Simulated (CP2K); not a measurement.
# PM6 run of C2H3FOSi (SMILES F[SiH]1C=CO1)

What is the energy difference between two shapes of C2H3FOSi at PM6? 

The results are computed with CP2K 2026.2.

4 further runs of the same task are left out: 4 set aside as unsound or not needed.

### Step 1. Starting point

C2H3FOSi: 8 atoms, total charge 0, spin state singlet. SMILES: `F[SiH]1C=CO1`. Geometry: relaxed at PBE0-D4/def2-TZVP.

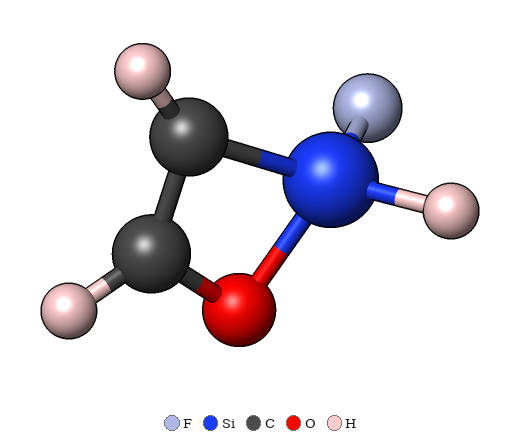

Viewed from a chosen angle; fluorine light blue, silicon blue, carbon dark grey, oxygen red, hydrogen pink.

### Step 2. The energy at PM6

Input file job.inp:

```
&GLOBAL
    PROJECT_NAME job
    RUN_TYPE ENERGY
    PRINT_LEVEL MEDIUM
&END GLOBAL

&FORCE_EVAL
    METHOD QS
    &DFT
        &QS
            METHOD PM6
            EPS_DEFAULT 1.0E-10
            &SE
                &COULOMB
                    CUTOFF [angstrom] 50
                    RC_RANGE [angstrom] 0
                &END COULOMB
                &EXCHANGE
                    CUTOFF [angstrom] 50
                    RC_RANGE [angstrom] 0
                &END EXCHANGE
            &END SE
        &END QS
        &POISSON
            PERIODIC NONE
            POISSON_SOLVER ANALYTIC
        &END POISSON
        &SCF
            SCF_GUESS ATOMIC
            EPS_SCF 1.0E-06
            MAX_SCF 100
            ADDED_MOS 8
            &DIAGONALIZATION
                ALGORITHM STANDARD
            &END DIAGONALIZATION
            &MIXING
                METHOD DIRECT_P_MIXING
                ALPHA 0.4
            &END MIXING
        &END SCF
        &PRINT
            &MOMENTS
                PERIODIC F
                REFERENCE COM
                MAX_MOMENT 1
            &END MOMENTS
            &MO ON
                ENERGIES T
                OCCUPATION_NUMBERS T
                NDIGITS 6
                &EACH
                    QS_SCF 0
                &END EACH
                ADD_LAST NUMERIC
            &END MO
            &HIRSHFELD OFF
            &END HIRSHFELD
        &END PRINT
    &END DFT
    &SUBSYS
        &CELL
            ABC 11.3 12.1 10.1
            PERIODIC NONE
        &END CELL
        &COORD
            F     -1.631300     1.279000     1.085500
            Si    -0.441700     0.896500     0.111400
            C      0.771800    -0.378900     0.565700
            C      0.210300    -1.035800    -0.463100
            O     -0.866200    -0.335000    -0.980200
            H     -0.036800     2.141800    -0.566900
            H      1.632000    -0.653600     1.150700
            H      0.453900    -1.971300    -0.959100
        &END COORD
        &TOPOLOGY
            &CENTER_COORDINATES
            &END CENTER_COORDINATES
        &END TOPOLOGY
    &END SUBSYS
&END FORCE_EVAL
```

On the command line:

```sh
$ OMP_NUM_THREADS=1 cp2k.psmp job.inp > job.out
```

The program printed:

```text
CP2K| version string:                                       CP2K version 2026.2
[...]
 GLOBAL| Method name                                                        CP2K
[...]
 GLOBAL| Run type                                                         ENERGY
[...]
                             - Atoms:                                          8
[...]
                             - Spherical basis functions:                     28
[...]
 Number of electrons:                                                         28
[...]
     1 P_Mix/Diag. 0.40E+00    0.0     0.74630014       -35.1504802026 -3.52E+01
[...]
    17 DIIS/Diag.  0.21E-06    0.0     0.00000051       -41.2508224867 -1.10E-11
  *** SCF run converged in    17 steps ***
  Core-core repulsion energy [eV]:                           1817.88213422579656
  Core Hamiltonian energy [eV]:                             -1868.89809199338811
  Two-electron integral energy [eV]:                        -2142.95201463142303
  Electronic energy [eV]:                                   -2940.37409930909962
  Total energy [eV]:                                        -1122.49196508330306
  Atomic reference energy [eV]:                              1117.55826024294947
  Heat of formation [kcal/mol]:                              -113.77394547373343
[...]
 SE_DIPOLE| Moment [Debye]         -2.14929117       0.86288745       0.43852863
 SE_DIPOLE| Derivative [a.u.]       0.00000000       0.00000000       0.00000000
 ENERGY| Total FORCE_EVAL ( QS ) energy [hartree]            -41.250822486664916
[...]
```

Run time: 0.22 s. Hardware: 1 thread of Arm Neoverse V2, shared host.

### Step 3. The distorted shape, same level

Input file calc.inp:

```
&GLOBAL
 PROJECT calc
 RUN_TYPE ENERGY
 PRINT_LEVEL MEDIUM
&END GLOBAL

&FORCE_EVAL
 METHOD QS
 &DFT
  CHARGE 0
  MULTIPLICITY 1
  ! Quickstep
  &QS
   METHOD PM6
   EPS_DEFAULT 1.0E-10
   &SE
    &COULOMB
     CUTOFF [angstrom] 50
     RC_RANGE [angstrom] 0
    &END COULOMB
    &EXCHANGE
     CUTOFF [angstrom] 50
     RC_RANGE [angstrom] 0
    &END EXCHANGE
   &END SE
  &END QS
  ! cluster boundary conditions
  &POISSON
   PERIODIC NONE
   POISSON_SOLVER ANALYTIC
  &END POISSON
  &SCF
   SCF_GUESS ATOMIC
   EPS_SCF 1.0E-06
   MAX_SCF 100
   ADDED_MOS 8
   &DIAGONALIZATION
    ALGORITHM STANDARD
   &END DIAGONALIZATION
   &MIXING
    METHOD DIRECT_P_MIXING
    ALPHA 0.4
   &END MIXING
  &END SCF
  ! extra output
  &PRINT
   &MOMENTS
    PERIODIC F
    REFERENCE COM
    MAX_MOMENT 1
   &END MOMENTS
   &MO ON
    ENERGIES T
    OCCUPATION_NUMBERS T
    NDIGITS 6
    &EACH
     QS_SCF 0
    &END EACH
    ADD_LAST NUMERIC
   &END MO
   &HIRSHFELD OFF
   &END HIRSHFELD
  &END PRINT
 &END DFT
 ! atoms, cell and kinds
 &SUBSYS
  ! vacuum box
  &CELL
   ABC [angstrom] 11.2 12.1 10.1
   PERIODIC NONE
  &END CELL
  &COORD
   F     -1.621685     1.271835     1.081535
   Si    -0.432131     0.897551     0.085257
   C      0.773763    -0.374313     0.588499
   C      0.197980    -1.024605    -0.460089
   O     -0.851840    -0.301769    -0.984899
   H     -0.033864     2.138722    -0.563396
   H      1.594871    -0.680741     1.162172
   H      0.442892    -1.993586    -0.946316
  &END COORD
  &TOPOLOGY
   &CENTER_COORDINATES
   &END CENTER_COORDINATES
  &END TOPOLOGY
 &END SUBSYS
&END FORCE_EVAL
```

On the command line:

```sh
$ OMP_NUM_THREADS=1 cp2k.psmp -i calc.inp -o calc.out
```

The program printed:

```text
CP2K| version string:                                       CP2K version 2026.2
[...]
 GLOBAL| Method name                                                        CP2K
[...]
 GLOBAL| Run type                                                         ENERGY
[...]
                             - Atoms:                                          8
[...]
                             - Spherical basis functions:                     28
[...]
 Number of electrons:                                                         28
[...]
     1 P_Mix/Diag. 0.40E+00    0.0     0.74493474       -35.1297787488 -3.51E+01
[...]
    17 DIIS/Diag.  0.26E-06    0.0     0.00000063       -41.2470113032 -1.48E-11
  *** SCF run converged in    17 steps ***
  Core-core repulsion energy [eV]:                           1821.99514202966793
  Core Hamiltonian energy [eV]:                             -1869.02877665085953
  Two-electron integral energy [eV]:                        -2150.70924577071901
  Electronic energy [eV]:                                   -2944.38339953621880
  Total energy [eV]:                                        -1122.38825750655110
  Atomic reference energy [eV]:                              1117.55826024294947
  Heat of formation [kcal/mol]:                              -111.38239175002964
[...]
 SE_DIPOLE| Moment [Debye]         -2.11323478       1.11974057       0.66408444
 SE_DIPOLE| Derivative [a.u.]       0.00000000       0.00000000       0.00000000
 ENERGY| Total FORCE_EVAL ( QS ) energy [hartree]            -41.247011303180138
[...]
```

Wall time 0.22 s (1 thread of Arm Neoverse V2, shared host).

### Step 4. Outcome

Level: PM6.

```
                              quantity            value
             first shape: total energy     -41.25082 Eh
            first shape: dipole moment           2.36 D
              first shape: HOMO energy        -10.04 eV
              first shape: LUMO energy         -0.10 eV
            first shape: HOMO–LUMO gap          9.94 eV
        first shape: heat of formation  -113.8 kcal/mol
         distorted shape: total energy     -41.24701 Eh
        distorted shape: dipole moment           2.48 D
          distorted shape: HOMO energy        -10.07 eV
          distorted shape: LUMO energy         -0.14 eV
        distorted shape: HOMO–LUMO gap          9.93 eV
    distorted shape: heat of formation  -111.4 kcal/mol
energy change with the atoms displaced         0.104 eV
```

What this shows: With the atoms displaced the energy rises by 0.10 eV (2.4 kcal/mol). The first shape isn't relaxed at this level, so the change isn't measured from a minimum.
